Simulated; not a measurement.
C$_{3}$H$_{8}$OSi (SMILES C1CO[SiH2]C1)

```xyz
13

C    -0.9150    0.3334    0.5686
C    -0.0016   -0.7135    1.2016
O     0.7062   -1.3905    0.1704
Si    0.8849   -0.4454   -1.1817
C    -0.1330    1.0102   -0.5680
H    -1.2693    1.0459    1.3187
H    -1.7946   -0.1707    0.1561
H     0.7165   -0.2372    1.8823
H    -0.5667   -1.4534    1.7738
H     2.3159   -0.1330   -1.4424
H     0.3343   -1.1410   -2.3756
H     0.5288    1.7900   -0.1789
H    -0.7858    1.4706   -1.3101
```

Geometry: PBE0-D4/def2-TZVP.

Computed with an electronic-structure code, RKS PBE0-D4/def2-TZVPP.

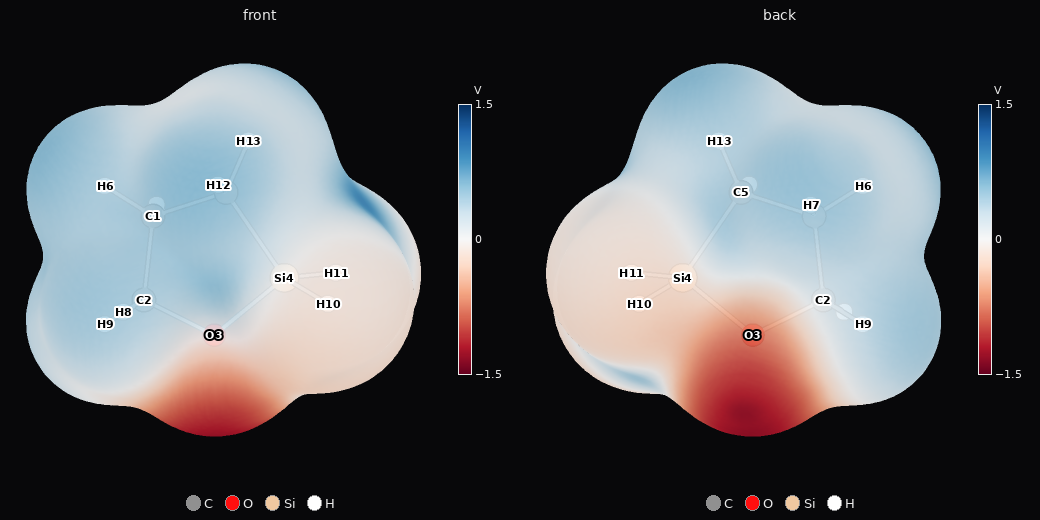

Figure 1. The electrostatic potential painted on the density surface at 0.001 e/bohr³, seen from the front and from behind; the colour scale runs from red (negative) to blue (positive).

Q: Where is the surface potential most negative and most positive?

A: The most negative region (about −1.3 V, or −30 kcal/mol for a unit charge) lies over O3, the most positive (about +0.8 V, or +18 kcal/mol for a unit charge) over Si4. O3 is a likely acceptor of a hydrogen bond.

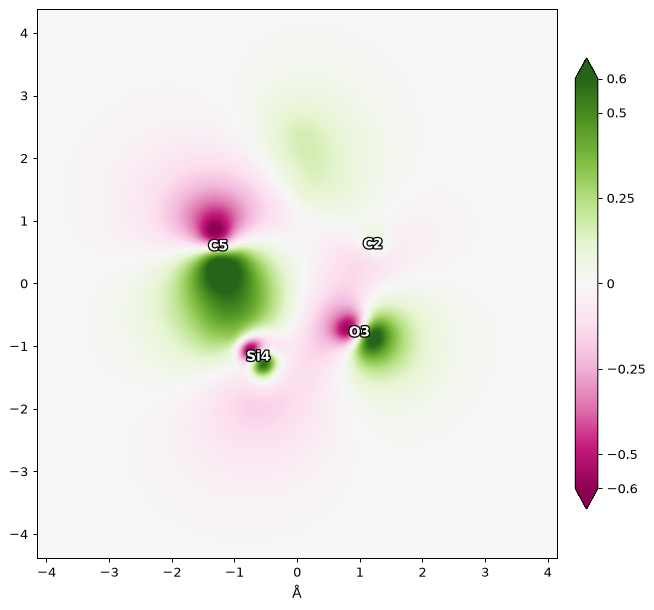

Figure 2. The HOMO−1 on the plane of atoms C2, O3 and Si4 (values in Å⁻³ᐟ²; the overall sign is arbitrary).

Q: Describe this orbital and give its energy.

A: By Hirshfeld shares it lies mainly on C5 (about 35 %), Si4 (about 25 %), O3 (about 10 %) and C1 (about 10 %). Its energy is −8.53 eV.

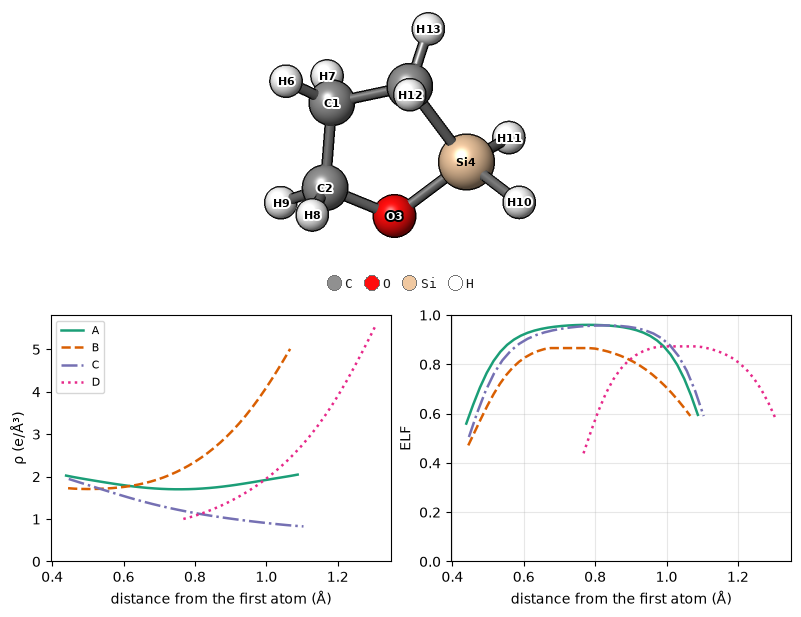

Figure 3. Total electron density and electron localisation function along straight lines between neighbouring atoms. The curves leave out the atomic cores. The structure is drawn too.

Q: Which curve belongs to which contact (C–C, C–O, C–Si and Si–O)? The first atom named is at distance zero.

A: Curve A: C–C (1.53 Å): ρ is about 1.7 e/Å³ halfway; the ELF peaks at about 0.95 between the atoms (a covalent bond). Curve B: C–O (1.42 Å): ρ is about 2 e/Å³ halfway, with its minimum of 1.7 e/Å³ about 0.5 Å from C; the ELF peaks at about 0.85 between the atoms; a polar covalent bond. Curve C: C–Si (1.88 Å): ρ is about 0.97 e/Å³ halfway; the ELF peaks at about 0.95 between the atoms; a shared electron pair. Curve D: Si–O (1.66 Å): ρ is about 1.2 e/Å³ halfway; the ELF peaks at about 0.85 between the atoms, as expected for a shared but strongly polarised pair.

The PBE0-D4/def2-TZVPP single point behind this (13 atoms in its input) took 3.6 s (wall time) on 4 threads of Arm Neoverse V1. Command: `dft run in.yaml --threads 4 --pin off --events-out ev --progress --plain --max-ram 10444MiB`. The host was shared, and the program was a development build.
